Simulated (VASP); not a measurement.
## FeSb: structure and properties in VASP

Wanted: the relaxed cell of FeSb and its properties. The steps: magnetic order: ferromagnetic, magnetic order: antiferromagnetic within the cell, magnetic order: antiferromagnetic, q = (0, 0, 1/2), magnetic order: antiferromagnetic, q = (1/2, 1/2, 1/2), magnetic order: antiferromagnetic, q = (1/2, 1/2, 0), the orders side by side, full relaxation (PBEsol + U), second relaxation, single point with fields (PBEsol + U), bands along the symmetry lines (PBEsol + U), density of states (PBEsol + U), electric field gradients (PBEsol + U), independent-particle dielectric function (PBEsol + U), vibrations at Γ (PBEsol + U) and self-consistent run (PBEsol + U), changed input. The start is a computed cell from the Materials Project.

Calculated with VASP 6.6.1; PBEsol, DFT+U (Fe d 3 eV), spin-polarised from a ferromagnetic start; plane waves and PAW (Fe, Sb), in the first sound run; inputs show where later runs differ.

## Step 1: The starting structure

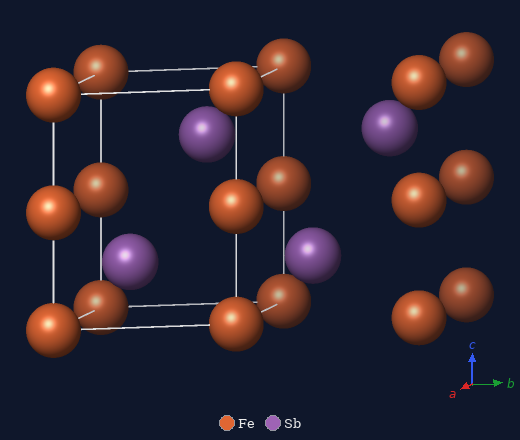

The starting structure, seen slightly off an axis (iron orange, antimony purple). 1×2×1 cells are drawn. Some periodic images of atoms are drawn too.

Structure file:

```
Fe Sb
1.0
     4.01481    0.00000    0.00000
    -2.00740    3.47692    0.00000
     0.00000    0.00000    5.01976
Fe Sb
2 2
Direct
  0.00000 0.00000 0.00000
  0.00000 0.00000 0.50000
  0.66667 0.33333 0.25000
  0.33333 0.66667 0.75000
```

## Step 2: Magnetic order: ferromagnetic

The properties of a magnet depend on its order, so a few collinear patterns are compared first on the cell as listed, beginning with all moments parallel. PBEsol restores the gradient expansion of exchange and is tuned for the cells of solids. A Hubbard U penalises fractional filling of the localised shell, which semilocal functionals favour.

File INCAR:

```
SYSTEM = FeSb
PREC = Accurate
ENCUT = 400
EDIFF = 1E-06
NELM = 100
ISMEAR = 0
SIGMA = 0.05
LREAL = .FALSE.
ALGO = Normal
GGA = PS
NBANDS = 25
ISPIN = 2
MAGMOM = 3 3 0 0
LDAU = .TRUE.
LDAUTYPE = 2
LDAUL = 2 -1
LDAUU = 3 0
LDAUJ = 0 0
LDAUPRINT = 1
LASPH = .TRUE.
LMAXMIX = 4
LORBIT = 11
LWAVE = .FALSE.
LCHARG = .FALSE.
KPAR = 8
ISIF = 2
```

File POSCAR:

```
FeSb
1.0
    4.0148064385      0.0000000000      0.0000000000
   -2.0074032193      3.4769243670      0.0000000000
    0.0000000000      0.0000000000      5.0197580000
Fe Sb
2 2
Direct
    0.0000000000      0.0000000000      0.0000000000
    0.0000000000      0.0000000000      0.5000000000
    0.6666666700      0.3333333300      0.2500000000
    0.3333333300      0.6666666700      0.7500000000
```

File KPOINTS:

```
Automatic mesh
0
Gamma
7 7 5
0 0 0
```

PAW data sets: Fe and Sb (PBE family, release 64).

Run with:

```console
> mpirun -np 8 vasp_std
```

The log of the run:

```text
[banner, memory and clock lines left out]
running    8 mpi-ranks, on    1 nodes
 distrk:  each k-point on    1 cores,    8 groups
 distr:  one band on    1 cores,    1 groups

 POSCAR found type information on POSCAR FeSb
 POSCAR found :  2 types and       4 ions
|                                                                             |
|           W    W    AA    RRRRR   N    N  II  N    N   GGGG   !!!           |
|           W    W   A  A   R    R  NN   N  II  NN   N  G    G  !!!           |
|           W    W  A    A  R    R  N N  N  II  N N  N  G       !!!           |
|           W WW W  AAAAAA  RRRRR   N  N N  II  N  N N  G  GGG   !            |
|           WW  WW  A    A  R   R   N   NN  II  N   NN  G    G                |
|           W    W  A    A  R    R  N    N  II  N    N   GGGG   !!!           |
|                                                                             |
|     For optimal performance we recommend to set                             |
|       NCORE = 2 up to number-of-cores-per-socket                            |
|     NCORE specifies how many cores store one orbital (NPAR=cpu/NCORE).      |
|     This setting can greatly improve the performance of VASP for DFT.       |
|     The default, NCORE=1 might be grossly inefficient on modern             |
|     multi-core architectures or massively parallel machines. Do your        |
|     Unfortunately you need to use the default for GW and RPA                |
|     calculations (for HF NCORE is supported but not extensively tested      |
|     yet).                                                                   |
|                                                                             |

|                                                                             |
|               ----> ADVICE to this user running VASP <----                  |
|                                                                             |
|     You enforced a specific xc type in the INCAR file but a different       |
|     [... a line on the potential file left out ...]
|     I HOPE YOU KNOW WHAT YOU ARE DOING!                                     |
|                                                                             |

 LDA part: xc-table for (Slater+PW92), standard interpolation
 POSCAR, INCAR and KPOINTS ok, starting setup
 FFT: planning ... GRIDC
 FFT: planning ... GRID_SOFT
 FFT: planning ... GRID
 WAVECAR not read
 entering main loop
       N       E                     dE             d eps       ncg     rms          rms(c)
DAV:   1     0.143526613534E+03    0.14353E+03   -0.87662E+03  2400   0.834E+02
DAV:   2    -0.152407193635E+02   -0.15877E+03   -0.14812E+03  2429   0.213E+02
DAV:   3    -0.231540004602E+02   -0.79133E+01   -0.76362E+01  3079   0.597E+01
DAV:   4    -0.233214374712E+02   -0.16744E+00   -0.16702E+00  2615   0.841E+00
DAV:   5    -0.233265092635E+02   -0.50718E-02   -0.50710E-02  3120   0.160E+00    0.167E+01
DAV:   6    -0.246622995794E+02   -0.13358E+01   -0.20993E+01  2842   0.773E+01    0.194E+01
DAV:   7    -0.216642294662E+02    0.29981E+01   -0.96355E+00  2858   0.521E+01    0.587E+00
DAV:   8    -0.217232296222E+02   -0.59000E-01   -0.56366E-01  2947   0.380E+00    0.346E+00
DAV:   9    -0.217052159152E+02    0.18014E-01   -0.12398E-01  2991   0.447E+00    0.108E+00
DAV:  10    -0.217108530921E+02   -0.56372E-02   -0.27333E-02  3626   0.125E+00    0.609E-01
DAV:  11    -0.217196001437E+02   -0.87471E-02   -0.32227E-02  3741   0.101E+00    0.314E-01
DAV:  12    -0.217238133601E+02   -0.42132E-02   -0.11310E-02  3296   0.531E-01    0.181E-01
DAV:  13    -0.217254236552E+02   -0.16103E-02   -0.28385E-03  3347   0.325E-01    0.131E-01
DAV:  14    -0.217259658977E+02   -0.54224E-03   -0.14741E-03  3407   0.245E-01    0.848E-02
DAV:  15    -0.217267338261E+02   -0.76793E-03   -0.63220E-03  3484   0.363E-01    0.412E-02
DAV:  16    -0.217268798934E+02   -0.14607E-03   -0.59040E-04  3572   0.117E-01    0.354E-02
DAV:  17    -0.217269306962E+02   -0.50803E-04   -0.17625E-04  3567   0.774E-02    0.213E-02
DAV:  18    -0.217269705586E+02   -0.39862E-04   -0.63552E-04  3665   0.120E-01    0.113E-02
DAV:  19    -0.217269802814E+02   -0.97227E-05   -0.67536E-05  3560   0.384E-02    0.619E-03
DAV:  20    -0.217269835833E+02   -0.33019E-05   -0.84696E-07  1462   0.793E-03    0.221E-03
DAV:  21    -0.217269841736E+02   -0.59033E-06   -0.24542E-07  1242   0.428E-03
   1 F= -.21726984E+02 E0= -.21723704E+02  d E =-.656061E-02  mag=     4.9784
```

Run time: 21 s. Hardware: 8 MPI ranks of Intel Xeon 6975P-C (Granite Rapids), shared host; peak memory 1.8 GiB.

Lines that name or quote the potential files are left out of all logs, and their timing lines are given in words.

OUTCAR, selected parts (step 2):

```text
ion  position               nearest neighbor table
   1  0.000  0.000  0.000-   2 2.51   2 2.51   4 2.64   3 2.64   3 2.64   4 2.64   3 2.64   4 2.64

  LATTYP: Found a hexagonal cell.
 ALAT       =     4.0148064385
 C/A-ratio  =     1.2503113355

 Subroutine GETGRP returns: Found 24 space group operations
 (whereof 12 operations were pure point group operations)

The static configuration has the point symmetry D_3d.
 The point group associated with its full space group is D_6h.

 Found     24 irreducible k-points:

   k-points           NKPTS =     24   k-points in BZ     NKDIM =     24   number of bands    NBANDS=     25

   dimension x,y,z NGX =    28 NGY =   28 NGZ =   36
   dimension x,y,z NGXF=    56 NGYF=   56 NGZF=   72

   ENCUT  =  400.0 eV  29.40 Ry    5.42 a.u.   6.55  6.55  8.19*2*pi/ulx,y,z

   NELECT =      26.0000    total number of electrons

 k-points in reciprocal lattice and weights: Automatic mesh
   0.00000000  0.00000000  0.00000000       0.004
   0.14285714  0.00000000  0.00000000       0.024
   0.28571429  0.00000000  0.00000000       0.024
   0.42857143 -0.00000000  0.00000000       0.024
   0.14285714  0.14285714  0.00000000       0.024
   0.28571429  0.14285714  0.00000000       0.049
   0.42857143  0.14285714  0.00000000       0.024
   0.28571429  0.28571429  0.00000000       0.024
   0.00000000  0.00000000  0.20000000       0.008
[...]
0.42857143  0.14285714  0.40000000       0.049
   0.28571429  0.28571429  0.40000000       0.049

atom =   1  type =  1  l = 2

 onsite density matrix

spin component  1

  0.9010 -0.0000  0.0000 -0.0218  0.0000
 -0.0000  0.9047  0.0000 -0.0000 -0.0218
  0.0000  0.0000  0.8984 -0.0000 -0.0000
 -0.0218 -0.0000 -0.0000  0.9047  0.0000
  0.0000 -0.0218 -0.0000  0.0000  0.9010

spin component  2

  0.3741  0.0000  0.0000  0.0753  0.0000
  0.0000  0.2411 -0.0000 -0.0000  0.0753
  0.0000 -0.0000  0.6531  0.0000 -0.0000
  0.0753 -0.0000  0.0000  0.2411 -0.0000
  0.0000  0.0753 -0.0000 -0.0000  0.3741

 occupancies and eigenvectors

  o =  0.2071  v =  0.0000  0.0000  0.0000  0.0000  0.0000  0.2355 -0.7472 -0.0000 -0.5220  0.3371      0.0000  0.0000  0.0000  0.0000  0.0000  0.0000  0.0000  0.0000  0.0000  0.0000
  o =  0.2071  v =  0.0000  0.0000  0.0000  0.0000  0.0000  0.3371  0.5220 -0.0000 -0.7472 -0.2355      0.0000  0.0000  0.0000  0.0000  0.0000  0.0000  0.0000  0.0000  0.0000  0.0000
  o =  0.4081  v =  0.0000  0.0000  0.0000  0.0000  0.0000 -0.5220 -0.3371  0.0000 -0.2355 -0.7473      0.0000  0.0000  0.0000  0.0000  0.0000  0.0000  0.0000  0.0000  0.0000  0.0000
  o =  0.4081  v =  0.0000  0.0000  0.0000  0.0000  0.0000  0.7473 -0.2355 -0.0000  0.3371 -0.5220      0.0000  0.0000  0.0000  0.0000  0.0000  0.0000  0.0000  0.0000  0.0000  0.0000
  o =  0.6531  v =  0.0000  0.0000  0.0000  0.0000  0.0000 -0.0000  0.0000 -1.0000 -0.0000  0.0000      0.0000  0.0000  0.0000  0.0000  0.0000  0.0000  0.0000  0.0000  0.0000  0.0000
  o =  0.8809  v = -0.4219 -0.5543  0.0000 -0.3872 -0.6040  0.0000  0.0000  0.0000  0.0000  0.0000      0.0000  0.0000  0.0000  0.0000  0.0000  0.0000  0.0000  0.0000  0.0000  0.0000
  o =  0.8809  v =  0.6040 -0.3872 -0.0000  0.5543 -0.4219  0.0000  0.0000  0.0000  0.0000  0.0000      0.0000  0.0000  0.0000  0.0000  0.0000  0.0000  0.0000  0.0000  0.0000  0.0000
  o =  0.8984  v =  0.0000 -0.0000  1.0000  0.0000 -0.0000  0.0000  0.0000  0.0000  0.0000  0.0000      0.0000  0.0000  0.0000  0.0000  0.0000  0.0000  0.0000  0.0000  0.0000  0.0000
  o =  0.9247  v =  0.3872 -0.6040  0.0000 -0.4219  0.5543  0.0000  0.0000  0.0000  0.0000  0.0000      0.0000  0.0000  0.0000  0.0000  0.0000  0.0000  0.0000  0.0000  0.0000  0.0000
  o =  0.9247  v = -0.5543 -0.4219 -0.0000  0.6040  0.3872  0.0000  0.0000  0.0000  0.0000  0.0000      0.0000  0.0000  0.0000  0.0000  0.0000  0.0000  0.0000  0.0000  0.0000  0.0000

atom =   2  type =  1  l = 2

 onsite density matrix

spin component  1

  0.9010  0.0000  0.0000  0.0218  0.0000
  0.0000  0.9047 -0.0000 -0.0000  0.0218
  0.0000 -0.0000  0.8984  0.0000 -0.0000
  0.0218 -0.0000  0.0000  0.9047 -0.0000
  0.0000  0.0218 -0.0000 -0.0000  0.9010

spin component  2

  0.3741 -0.0000  0.0000 -0.0753  0.0000
 -0.0000  0.2411  0.0000 -0.0000 -0.0753
  0.0000  0.0000  0.6531 -0.0000 -0.0000
 -0.0753 -0.0000 -0.0000  0.2411  0.0000
  0.0000 -0.0753 -0.0000  0.0000  0.3741

 occupancies and eigenvectors

  o =  0.2071  v =  0.0000  0.0000  0.0000  0.0000  0.0000  0.2356  0.7472 -0.0000  0.5221  0.3371      0.0000  0.0000  0.0000  0.0000  0.0000  0.0000  0.0000  0.0000  0.0000  0.0000
  o =  0.2071  v =  0.0000  0.0000  0.0000  0.0000  0.0000  0.3371 -0.5221 -0.0000  0.7472 -0.2356      0.0000  0.0000  0.0000  0.0000  0.0000  0.0000  0.0000  0.0000  0.0000  0.0000
  o =  0.4081  v =  0.0000  0.0000  0.0000  0.0000  0.0000 -0.5220  0.3371  0.0000  0.2355 -0.7472      0.0000  0.0000  0.0000  0.0000  0.0000  0.0000  0.0000  0.0000  0.0000  0.0000
  o =  0.4081  v =  0.0000  0.0000  0.0000  0.0000  0.0000  0.7472  0.2355 -0.0000 -0.3371 -0.5220      0.0000  0.0000  0.0000  0.0000  0.0000  0.0000  0.0000  0.0000  0.0000  0.0000
  o =  0.6531  v =  0.0000  0.0000  0.0000  0.0000  0.0000 -0.0000 -0.0000 -1.0000  0.0000  0.0000      0.0000  0.0000  0.0000  0.0000  0.0000  0.0000  0.0000  0.0000  0.0000  0.0000
  o =  0.8809  v = -0.4219  0.5543  0.0000  0.3872 -0.6040  0.0000  0.0000  0.0000  0.0000  0.0000      0.0000  0.0000  0.0000  0.0000  0.0000  0.0000  0.0000  0.0000  0.0000  0.0000
  o =  0.8809  v =  0.6040  0.3872 -0.0000 -0.5543 -0.4219  0.0000  0.0000  0.0000  0.0000  0.0000      0.0000  0.0000  0.0000  0.0000  0.0000  0.0000  0.0000  0.0000  0.0000  0.0000
  o =  0.8984  v =  0.0000  0.0000  1.0000 -0.0000 -0.0000  0.0000  0.0000  0.0000  0.0000  0.0000      0.0000  0.0000  0.0000  0.0000  0.0000  0.0000  0.0000  0.0000  0.0000  0.0000
  o =  0.9247  v =  0.3872  0.6040  0.0000  0.4219  0.5543  0.0000  0.0000  0.0000  0.0000  0.0000      0.0000  0.0000  0.0000  0.0000  0.0000  0.0000  0.0000  0.0000  0.0000  0.0000
  o =  0.9247  v = -0.5543  0.4219 -0.0000 -0.6040  0.3872  0.0000  0.0000  0.0000  0.0000  0.0000      0.0000  0.0000  0.0000  0.0000  0.0000  0.0000  0.0000  0.0000  0.0000  0.0000

 average (electrostatic) potential at core
       1 -40.4861       2 -40.4861       3 -83.7080       4 -83.7080

 E-fermi :   8.8168

 spin component 1
 k-point     1 :       0.0000    0.0000    0.0000
  band No.  band energies     occupation
    ...
      9       4.9238      1.00000
     10       4.9238      1.00000
     11       5.7302      1.00000
     12       5.7302      1.00000
     13       8.0207      1.00000
     14       9.0755      0.00000
     15       9.0755      0.00000
     16      10.6032      0.00000
     17      10.6032      0.00000
     18      11.4147      0.00000
    ...

 k-point     2 :       0.1429    0.0000    0.0000
  band No.  band energies     occupation
    ...
     11       5.7095      1.00000
     12       5.7301      1.00000
     13       7.3796      1.00000
     14       7.9162      1.00000
     15       8.1238      1.00000
     16       9.8742      0.00000
     17      11.4455      0.00000
     18      12.1393      0.00000
     19      12.9759      0.00000
     20      14.1347      0.00000
    ...

 k-point     3 :       0.2857    0.0000    0.0000
  band No.  band energies     occupation
    ...
     12       5.6727      1.00000
     13       5.7301      1.00000
     14       6.8423      1.00000
     15       7.5157      1.00000
     16       8.8043      0.63822
     17      10.7417      0.00000
     18      12.2068      0.00000
     19      12.4595      0.00000
     20      14.7060      0.00000
     21      14.7358      0.00000
    ...

 k-point     4 :       0.4286   -0.0000    0.0000
  band No.  band energies     occupation
    ...
     12       5.6491      1.00000
     13       5.7300      1.00000
     14       5.8398      1.00000
     15       6.5214      1.00000
     16       7.6227      1.00000
     17       9.7481      0.00000
     18      11.9149      0.00000
     19      12.4550      0.00000
     20      14.1792      0.00000
     21      14.2137      0.00000
    ...

 k-point     5 :       0.1429    0.1429    0.0000
  band No.  band energies     occupation
    ...
     11       5.6832      1.00000
     12       5.7292      1.00000
     13       6.0046      1.00000
     14       6.8148      1.00000
     15       7.7013      1.00000
     16      10.3212      0.00000
     17      10.6732      0.00000
     18      11.1636      0.00000
     19      13.7277      0.00000
     20      13.8540      0.00000
    ...

 k-point     6 :       0.2857    0.1429    0.0000
  band No.  band energies     occupation
    ...
     11       5.2778      1.00000
     12       5.6589      1.00000
     13       5.7313      1.00000
     14       5.9802      1.00000
     15       7.1825      1.00000
     16       8.9554      0.00004
     17       9.7916      0.00000
     18      10.8548      0.00000
     19      12.9626      0.00000
     20      12.9930      0.00000
    ...

  Total        3.1039404      3.1039404      2.5540868     -0.0000000      0.0000000      0.0000000
  in kB       70.9710644     70.9710644     58.3987568     -0.0000000      0.0000000      0.0000000
  external PRESSURE =      66.7802952 kB  Pullay stress =       0.0000000 kB

  energy-cutoff  :      400.00
  volume of cell :       70.07
      direct lattice vectors                 reciprocal lattice vectors
     4.014806438  0.000000000  0.000000000     0.249078010  0.143805256  0.000000000
    -2.007403219  3.476924367  0.000000000     0.000000000  0.287610513  0.000000000
     0.000000000  0.000000000  5.019758000     0.000000000  0.000000000  0.199212791

 POSITION                                       TOTAL-FORCE (eV/Angst)
 -----------------------------------------------------------------------------------
      0.00000      0.00000      0.00000        -0.000000      0.000000      0.000000
      0.00000      0.00000      2.50988        -0.000000      0.000000      0.000000
      2.00740      1.15897      1.25494        -0.000000      0.000000      0.000000
     -0.00000      2.31795      3.76482         0.000000     -0.000000     -0.000000
 -----------------------------------------------------------------------------------
    total drift:                                0.000000     -0.000000     -0.000000

  FREE ENERGIE OF THE ION-ELECTRON SYSTEM (eV)
  ---------------------------------------------------
  free  energy   TOTEN  =       -21.7269841736 eV

  energy  without entropy=      -21.7204235598  energy(sigma->0) =      -21.72370387

 total charge
# of ion       s       p       d       tot
------------------------------------------
    1        0.433   0.490   6.364   7.288
    2        0.433   0.490   6.364   7.288
    3        1.137   1.293   0.073   2.504
    4        1.137   1.293   0.073   2.504
--------------------------------------------------
tot          3.141   3.567  12.876  19.584

 magnetization (x)
# of ion       s       p       d       tot
------------------------------------------
    1        0.010   0.018   2.625   2.654
    2        0.010   0.018   2.625   2.654
    3        0.017  -0.100  -0.008  -0.091
    4        0.017  -0.100  -0.008  -0.091
--------------------------------------------------
tot          0.055  -0.163   5.235   5.126

[... 6 further parts left out ...]
```

The k-mesh is coarse for a metal. A U on the itinerant d states of such a compound is hard to justify; it moves the bands at the Fermi level and favours large moments. The PAW data sets were made with PBE, which is usual practice but a small mismatch for other functionals. At this level the cell is under a pressure of 6.7 GPa, so at these settings it is away from equilibrium.

This step gave:

| Property | Result |
| --- | --- |
| SCF cycles | 21 |
| electrons | 26 |
| bands | 25 |
| irreducible k-points | 24 |
| symmetry operations | 24 |
| free energy (TOTEN) | -21.73 eV |
| energy at zero smearing | -21.72 eV |
| Fermi energy | 8.817 eV |
| pressure | 6.678 GPa |
| moment of the cell, from the last line of the log | 4.978 μB |
| metallic | yes |

Spin moment in the PAW sphere by atom:

| atom | spin moment in the PAW sphere (μB) |
| --- | --- |
| Fe1 | 2.65 |
| Fe2 | 2.65 |
| Sb3 | -0.09 |
| Sb4 | -0.09 |

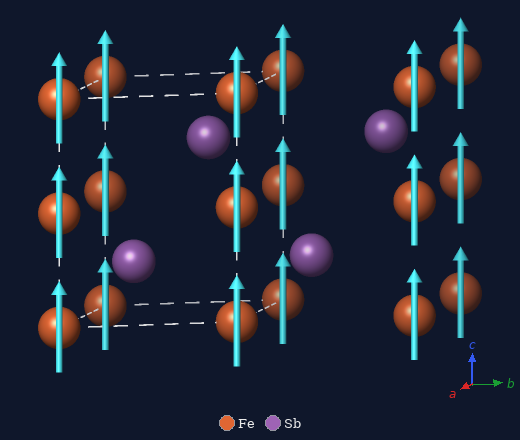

Spin moment in the PAW sphere as arrows, the longest 2.65 μB. Up and down stand for the sign. Arrows give size and sign along the axis of quantisation, drawn up and down the page. 1×2×1 cells are drawn. Some periodic images of atoms are drawn too.

The run ends ferromagnetic with a largest moment of 2.65 μB, and the mesh shows no gap.

[end of part 1 of 14]

[Lines on the potential files, build, host, timing and source positions are cut from VASP's logs without a mark.]

[Logs are printed without paths, hosts, clocks, repeated set-up lines and the standing remarks that a program may print on its own settings, such as how far it seeks lower states.]

[Hosts, paths, dates, database ids (printed as entryN), source tags and the programs' standing remarks are cut or masked in the printed files.]

[A measured line is paired with the nearest computed mode of its activity, which favours agreement.]

[In band tables of VASP the shares of atoms and orbitals are scaled to a sum of 1 inside the atoms' spheres.]
